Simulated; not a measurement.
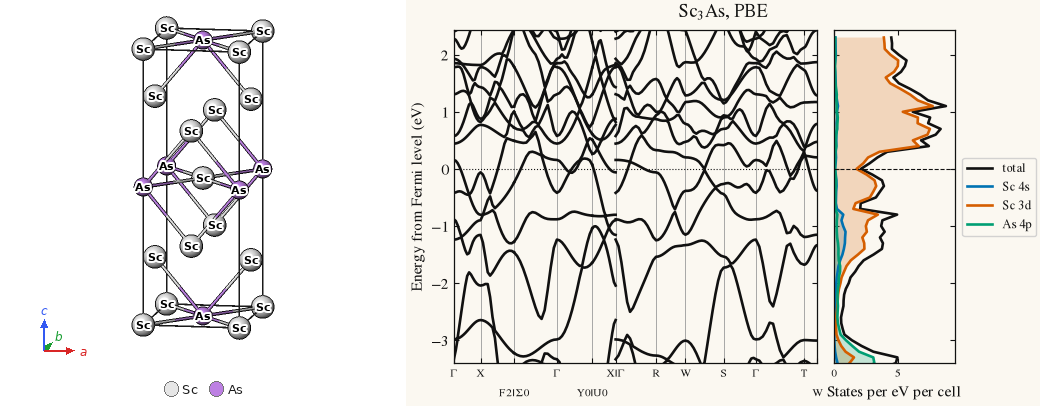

Band structure and density of states, beside the structure. Energies are counted from the Fermi level. The partial curves are projected on Löwdin-orthogonalised atomic shells.

Input of the run:

```
crystal:
  lattice:
    - [-1.7919151742, 2.3302883886, 5.1312037323]
    - [1.7919151742, -2.3302883886, 5.1312037323]
    - [1.7919151742, 2.3302883886, -5.1312037323]
  atoms:
    - { symbol: Sc, position: [0.2912352274, 0.7912352274, 0.5] }
    - { symbol: Sc, position: [0.7087647726, 0.2087647726, 0.5] }
    - { symbol: Sc, position: [0.0, 0.0, 0.0] }
    - { symbol: As, position: [0.5, 0.5, 0.0] }
basis:
  ecutwfc: 420
kpoints:
  mp_grid: { grid: [16, 16, 16] }
  band_path:
    path:
      - [[0.0, 0.0, 0.0], [0.5, 0.5, -0.5], [0.28048852, 0.71951148, -0.28048852]]
      - [[-0.28048852, 0.28048852, 0.28048852], [0.0, 0.0, 0.0], [0.30156094, -0.30156094, 0.30156094]]
      - [[0.69843906, 0.30156094, -0.30156094], [0.5, 0.5, -0.5]]
      - [[0.0, 0.0, 0.0], [0.0, 0.5, 0.0], [0.25, 0.25, 0.25], [0.5, 0.0, 0.0], [0.0, 0.0, 0.0], [0.0, 0.0, 0.5], [0.25, 0.25, 0.25]]
    npoints: 14
hamiltonian:
  xc: pbe
scf:
  occupations: { method: gaussian, width: 0.1 }
  n_extra_bands: 10
output:
  forces: true
  stress: true
  eigenvalues: true
  populations: true
  dos: { projected: true, de: 0.02, nscf_kmesh: { grid: [20, 20, 20] } }
  bader: true
  write_density: true
  write_potential: true
  elf: true
  volumetric_format: npy
```

Launched with:
```bash
dft run input.yaml --threads 1 --pin off --max-ram 2560MiB --backend cpu --events-out ev --progress --plain --runs-dir out
```

### Metal, semiconductor or insulator?

A metal: 2 bands cross the Fermi level along this path.

### Which states dominate at the Fermi level?

By projected weight, the states within 0.3 eV of the Fermi level are Sc 3d (90 %).

### Which levels at W lie nearest to the Fermi level?

At W the nearest levels lie 0.38 eV below and 0.20 eV above the Fermi level.

### By band count a gap could open at this filling. What closes it?

The last band that the electron count would fill rises to 0.30 eV above the Fermi level between Σ0 and Γ, leaving holes there, and the next band dips to 0.45 eV below it between Γ and X, holding electrons: an overlap of 0.75 eV.

The structure is an invented one, so it need not be a known or stable phase.

Run time: the PBE single point behind this (4 atoms in its input) needed 2.5 min of wall time on one thread of Intel Xeon 6975P-C (Granite Rapids), with a peak memory of 2.2 GiB. The host was shared with other jobs. The program was a development build.
